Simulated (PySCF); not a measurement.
# Excited-state calculation, with input and output: C₂H₇F₃GeN₂

- system: C₂H₇F₃GeN₂
- method: TDDFT CAM-B3LYP/def2-SVPD, vertical, gas phase, core orbitals frozen in the response (PySCF 2.14.0)

The geometry comes from this level: GFN2-xTB.

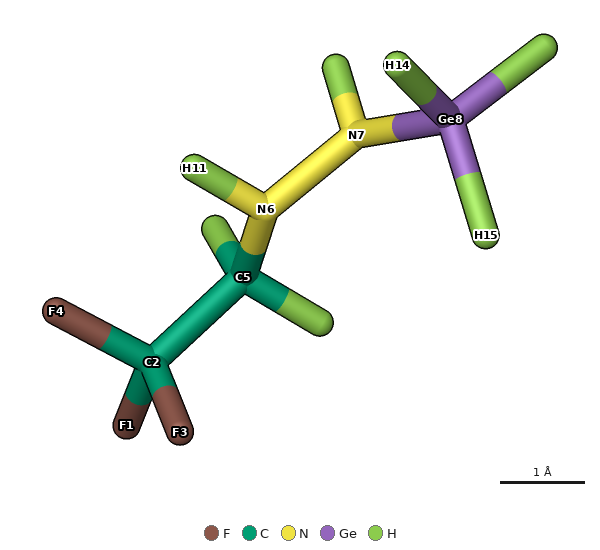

Fig. 1: The input geometry (stick view, seen at a tilt; atoms are numbered from 1 in the order of the input). Sticks mark near contacts.

Input:
```
{"job": {"kind": "uv", "xc": "CAM-B3LYP", "basis": "def2-SVPD", "nstates": 8, "ntriplets": 3}, "charge": 0, "multiplicity": 1}
F      3.303052    -0.285848    -1.158136
C      2.285301     0.360479    -0.568640
F      1.986289     1.402417    -1.346262
F      2.770156     0.862501     0.580197
C      1.103951    -0.561495    -0.323590
N      0.047703     0.179000     0.339642
N     -1.119808    -0.608210     0.494641
Ge    -2.679940     0.281205     0.202975
H      0.723497    -0.904480    -1.289238
H      1.472378    -1.432021     0.246428
H      0.382159     0.546829     1.230632
H     -1.048415    -1.300380     1.236252
H     -3.738809    -0.767743     0.281858
H     -2.960580     1.367210     1.204463
H     -2.531348     0.868525    -1.153134
```

The first line tells a small driver script what to run in PySCF; the rest is the geometry in Å.

Machine: 1 CPU thread, shared host.

Launched with:
```bash
OMP_NUM_THREADS=1 python <driver script> task.json out
```

Log:
```
coarse grid: 61224 points
cycle   1  E = -2565.6296852172  dE =  5.555e-01  |g| = 9.913e-01  |ddm| = 4.815e+00
cycle   2  E = -2565.5790740778  dE =  5.061e-02  |g| = 1.207e+00  |ddm| = 2.126e+00
cycle   3  E = -2565.7996627190  dE = -2.206e-01  |g| = 7.748e-02  |ddm| = 1.101e+00
cycle   4  E = -2565.8005178600  dE = -8.551e-04  |g| = 3.292e-02  |ddm| = 1.305e-01
cycle   5  E = -2565.8006701489  dE = -1.523e-04  |g| = 7.362e-03  |ddm| = 3.653e-02
cycle   6  E = -2565.8006791160  dE = -8.967e-06  |g| = 2.183e-03  |ddm| = 1.578e-02
final grid: 129856 points
cycle   7  E = -2565.8006277802  dE =  6.937e-08  |g| = 2.468e-03  |ddm| = 6.089e-03
cycle   8  E = -2565.8006271605  dE =  6.197e-07  |g| = 3.057e-03  |ddm| = 5.585e-03
cycle   9  E = -2565.8006289626  dE = -1.802e-06  |g| = 1.550e-04  |ddm| = 3.008e-03
cycle  10  E = -2565.8006289672  dE = -4.557e-09  |g| = 3.040e-05  |ddm| = 2.418e-04
cycle  11  E = -2565.8006289676  dE = -4.088e-10  |g| = 1.808e-05  |ddm| = 1.311e-04
```

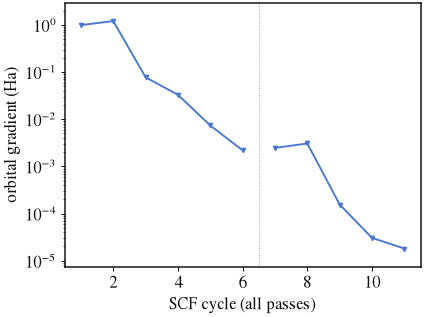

Fig. 2: Convergence of the self-consistent field: orbital gradient against the SCF cycle. The dotted line marks the change from a coarse to the final integration grid. The first 6 cycles use a coarse grid, the final grid takes over at cycle 7, and the field converges after 11 cycles in all.

```
converged SCF energy = -2565.8006289676

Static polarisability (au): isotropic 74.860, principal 66.219 69.065 89.296

Singlet excitations
state   eV       nm        f      main configurations
  1   6.1675    201.0   0.01050   H->L 0.79, H->L+1 0.11
  2   6.4897    191.0   0.00893   H-1->L 0.77
  3   7.1669    173.0   0.03012   H->L+1 0.73, H->L 0.11
  4   7.3743    168.1   0.00438   H->L+2 0.50, H->L+3 0.19, H->L+4 0.09
  5   7.5206    164.9   0.01230   H-1->L+2 0.50, H-1->L+1 0.22, H-1->L+3 0.12
  6   7.6908    161.2   0.03757   H-1->L+1 0.42, H-1->L+2 0.14, H-1->L 0.09
  7   7.7189    160.6   0.01331   H->L+4 0.31, H->L+3 0.27, H->L+5 0.13
  8   7.7782    159.4   0.04626   H-1->L+3 0.48, H-1->L+4 0.13, H->L+3 0.11

Triplet excitations (Tamm-Dancoff, eV): 5.8434 6.2290 6.8181
```

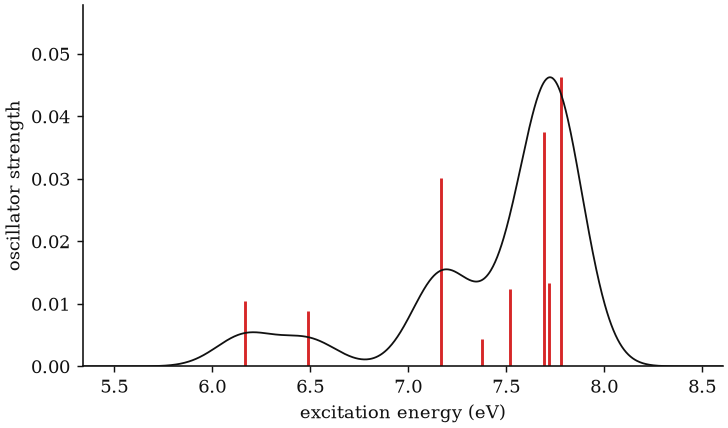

Fig. 3: Computed excitations as sticks (degenerate states added up, dark ones marked on the axis), with a Gaussian envelope of 0.35 eV full width at half maximum, scaled to the tallest. Of the 8 states the lowest lies at 6.17 eV (f = 0.011); the strongest line is at 7.78 eV, or 159 nm (f = 0.046).

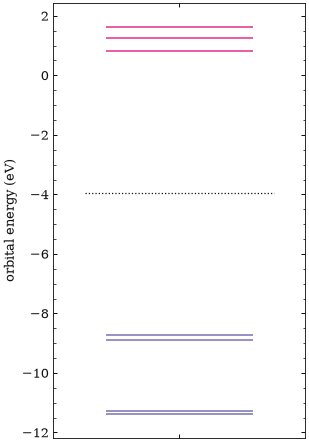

Fig. 4: Orbital energies near the frontier; the dotted line parts filled from empty levels, and levels within 0.02 eV of each other stand side by side. Highest filled −8.73 eV, lowest empty 0.81 eV, 9.54 eV apart.

Key numbers:

- outcome: converged
- total energy: −2565.800629 hartree
- HOMO: −8.73 eV
- LUMO: 0.81 eV
- dipole moment: 2.93 D
- mean polarisability: 74.86 a.u.
- lowest singlet excitation: 6.17 eV
- wall time: 81 s
- peak memory: 1.1 GiB

Notes:

Spin–orbit coupling is left out, which matters for the heavy atoms.

Hardware: one thread of Intel Xeon Platinum 8259CL. The machine was shared with other jobs.
